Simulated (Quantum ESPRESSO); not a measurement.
# Band gap under strain: 1T-TiSe₂ monolayer

Runs of 1T-TiSe₂ monolayer, by PBEsol in Quantum ESPRESSO; each point is a run of its own.

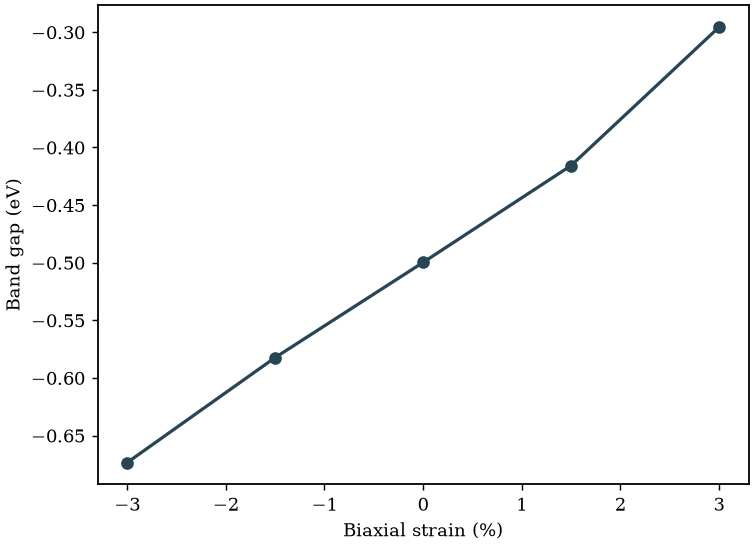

The gap is −0.50 eV in the starting cell, from which the strain counts, −0.67 eV at −3 % and −0.30 eV at +3 %. Among these cells the one at −1.5 % has the lowest energy, so the starting cell isn't quite the equilibrium of this functional. The gaps are taken between the mesh's k-points, so a finer mesh can make them a little smaller.

| Biaxial strain (%) | Band gap (eV) |
| --- | --- |
| −3 | −0.673 |
| −1.5 | −0.582 |
| 0 | −0.500 |
| 1.5 | −0.416 |
| 3 | −0.296 |

Unless a measurement is named, the values are calculated.

Cost of the run (Quantum ESPRESSO, whole script of 5 runs, PBEsol, TiSe2, k-mesh 12×12×1, cutoff 40 Ry): 4.9 min of wall time on 2 MPI ranks of Arm Neoverse V2, shared host.

[This study's Quantum ESPRESSO runs used version 7.5.]
